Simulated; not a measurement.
# Single-point calculation, with input and output: AlRu

The run: single-point calculation of AlRu (Fm-3m, 2 atoms in the cell). Method and program: DFT, PBE, PAW with the program's default frozen-core files, scalar-relativistic, no spin polarisation.

Its volume is 0.70 times that of the source entry. It belongs to a series of runs on one base structure; here: volume scaled by 0.7, to set the pressure.

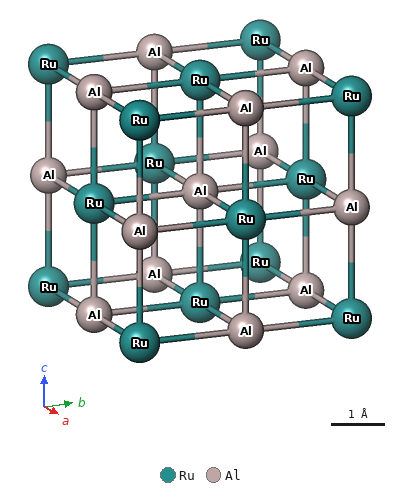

**Figure 1.** The structure as given in the input (ball-and-stick view of the cell 4 times as large as that of the calculation, set on its symmetry axes, seen slightly off an axis).

**Input file**
```yaml
crystal:
  lattice:
    - [0.0, 2.2128128894, 2.2128128894]
    - [2.2128128894, 0.0, 2.2128128894]
    - [2.2128128894, 2.2128128894, 0.0]
  atoms:
    - { symbol: Ru, position: [0.0, 0.0, 0.0] }
    - { symbol: Al, position: [0.5, 0.5, 0.5] }
kpoints:
  mp_grid: { grid: [15, 15, 15] }
scf:
  occupations: { method: fermi_dirac, width: 0.08 }
hamiltonian:
  xc: pbe
  pseudopotentials: { kind: paw }
output:
  forces: true
  stress: true
  eigenvalues: true
```

Command:
```bash
dft run input.yaml --threads 1 --pin off --max-ram 3584MiB --backend cpu --events-out ev --progress --plain --runs-dir out
```

**The program's output**
```
Engine: dft, x86_64-unknown-linux-gnu
Pseudopotentials: kind: paw
Pseudopotential: Ru, paw, valence charge 16, recommended cutoff 420 eV (normal), Ru.paw
Pseudopotential: Al, paw, valence charge 3, recommended cutoff 420 eV (normal), Al.paw
Functional definition: PBE
  parameter kappa = 0.804
  parameter beta = 0.06672455060314922
  exchange = pbe_x(kappa = kappa, mu = beta*pi^2/3)
  correlation = pbe_c(beta = beta)
Crystal: 2 atoms, lattice volume = 21.670 Å³
Basis set: ecut = 420 eV, 411 PW (Γ), exchange–correlation on 48×48×48 points (8 copies of the dense FFT grid, shifted against one another)
Bands: 14, of which v1, the nominal top of the filled ones, is band 10 counted from 1 (9 counted from 0)
Symmetry: 48 space group operations
Space group: Fm-3m (ITA 225), of the structure as read, at distance tolerance 2.8e-5 Å
k-points: 120 of 3375
Non-local potential: Ru, projectors of the file, l = 0: 3, l = 1: 2, l = 2: 2, l = 3: 1
Non-local potential: Al, projectors of the file, l = 0: 2, l = 1: 2, l = 2: 1
PAW form: soft (Blöchl's): semilocal exchange-correlation on the pseudo side does not see the compensation charge
PAW one-centre angular grid: Ru, 590 points (default); XC on 64 Gauss nodes
PAW one-centre angular grid: Al, 110 points (default); XC on 64 Gauss nodes
Initial density: superposition of atomic densities (neutral atoms: chi_scale 0, normalization atom), corrected by the library's trained network
Initial wavefunctions: pseudopotential atomic-orbital guess
Functional: x = pbe(κ = 0.804, μ = 0.2195149727645171), c = pbe(β = 0.06672455060314922)
SCF iter   1: F=—  HF=-6413.623873 eV  |F-HF|=—  |Δ(HF+E_count)|=         —  Δρ=1.48e-2  dr2=2.75e-2  ethr=1.77e-3  ⟨swp⟩=5.0  Hψ=9695  notcnv=0
preconditioner: auto → none  [metal: Δε(μ)=0.002 eV  Ē_g=10.779 eV  σ=0.080 eV  W_gap=0.01  n_scr=8 (ndim 8)  ℏωp=26.5 eV  f_vac=0.000  D(μ)=0.88/eV (n_scr^D=8)  sad-step TF]
SCF iter   2: F=—  HF=-6413.618900 eV  |F-HF|=—  |Δ(HF+E_count)|=   4.97e-3  Δρ=8.53e-3  dr2=1.10e-2  ethr=1.45e-4  ⟨swp⟩=1.0  Hψ=2640  notcnv=0
SCF iter   3: F=—  HF=-6413.614625 eV  |F-HF|=—  |Δ(HF+E_count)|=   4.27e-3  Δρ=6.65e-4  dr2=3.45e-5  ethr=5.80e-5  ⟨swp⟩=2.0  Hψ=2723  notcnv=0
SCF iter   4: F=—  HF=-6413.614615 eV  |F-HF|=—  |Δ(HF+E_count)|=   1.01e-5  Δρ=7.23e-5  dr2=4.99e-7  ethr=1.81e-7  ⟨swp⟩=2.2  Hψ=2756  notcnv=0
iter 5 did not close the SCF: its close was put off for the readings that it lacked (scf_convergence_deferred on its scf_iter line)
SCF iter   5: F=-6413.614616 eV  HF=-6413.614616 eV  |F-HF|=1.18e-8  |Δ(HF+E_count)|=   2.30e-7  Δρ=1.42e-5  dr2=5.45e-9  ethr=2.63e-9  ⟨swp⟩=2.0  Hψ=2837  notcnv=0
SCF iter   6: F=-6413.614616 eV  HF=-6413.614616 eV  |F-HF|=2.25e-9  |Δ(HF+E_count)|=   1.41e-8  Δρ=4.05e-6  dr2=3.02e-9  ethr=2.87e-11  ⟨swp⟩=2.2  Hψ=5582  notcnv=0
SCF 1 converged in 6 iterations: F = -6413.614616 eV  dr2 = 3.02e-9
  greatest PAW one-centre occupation: 1.000 electrons in one spin orbital (limit 2), on the Ru atom at site 0 (counted from 0), in its partial waves of l = 0
```

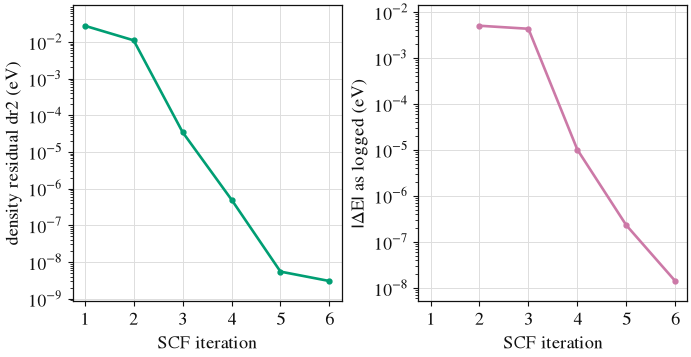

**Figure 2.** Convergence of the self-consistent field: density residual dr2 and size of the energy change against the SCF iteration. The residual falls at every step.

```
SCF converged after 6 iterations
Free energy (F): -6413.614616 eV
Harris-Foulkes:  -6413.614616 eV  (|F-HF|=2.25e-9)
Internal energy: -6413.595127 eV  (E = F + TS)
E sigma→0 (E₀):  -6413.604871 eV
Entropy (-TS):   -0.019488 eV (-9.744 meV/atom)
Fermi energy:    21.198604 eV
--- Per-component energies (eV) ---
  E_band       = -40.562244
  E_kinetic    = 564.615101
  E_local      = -1588.615049  (includes V_loc(G=0)·N_el)
  E_nonlocal   = 363.410060
  E_hartree    = 565.211222
  E_xc         = -237.975275
  E_vxc        = -278.205475  (∫ρ·V_xc dr)
  E_paw        = -3933.447136  (= ΣΔE_a)
  E_vpaw       = -232.191744  (= ΣTr[D̂ρ^β])
  E_aug_tail   = -0.000179  (compensation charges beyond the density's cutoff)
  E_ewald      = -2146.793870
  E_smearing   = -0.019488  (= −TS)
  E_closure    = 0.000000  (closes the sum)
  Σ components = -6413.614616   (vs F -6413.614616, Δ=0.00e0)
--- Forces (eV/Å), atoms counted from 1 ---
  atom   1  Ru    -0.00000000     0.00000000    -0.00000000
  atom   2  Al     0.00000000    -0.00000000     0.00000000
  max |Σ_I F_I| component: 1.64e-31 eV/Å
--- Stress (GPa, compression-positive) ---
      108.132812      -0.000000      -0.000000
       -0.000000     108.132812      -0.000000
        0.000000       0.000000     108.132812
  P = ⅓ Tr σ = 108.1328 GPa (1081.328 kbar)
--- Band table (eV; the first three rows and the last of 120) ---
  k-point 0: bands = ["-50.9262", "-21.0470", "-21.0470", "-21.0470", "9.9864", "17.6108", "17.6108", "17.6108", "18.3348", "18.3348", "29.8239", "29.8239", "29.8239", "30.9779"]
  k-point 1: bands = ["-50.9250", "-21.0599", "-21.0492", "-21.0492", "10.1113", "17.5217", "17.6652", "17.6652", "18.3035", "18.3035", "29.6040", "30.0059", "30.0059", "31.1452"]
  k-point 2: bands = ["-50.9214", "-21.0962", "-21.0554", "-21.0554", "10.4770", "17.2844", "17.7274", "17.7274", "18.3241", "18.3241", "28.9888", "30.5171", "30.5171", "31.4855"]
  k-point 119: bands = ["-50.8908", "-21.2389", "-21.2275", "-21.1604", "14.5333", "16.0374", "16.3583", "17.7968", "21.2296", "22.9571", "23.5963", "24.1076", "26.8616", "34.3570"]
```

**Summary**

- outcome: converged
- space group (tolerance 0.01 Å): Fm-3m (225)
- electrons treated: 19
- free energy: −6413.6146 eV
- Fermi energy: 21.199 eV
- pressure: 108.13 GPa
- largest force (length of the vector): under 0.001 eV/Å
- hardware: 1 thread of Intel Xeon @ 2.90GHz (Ice Lake), 64 GiB of memory available, shared host
- wall time: 1.8 s
- peak memory: 0.35 GiB

**Notes**

The cell is under a pressure of 108 GPa at this level, so it is not at its equilibrium volume.
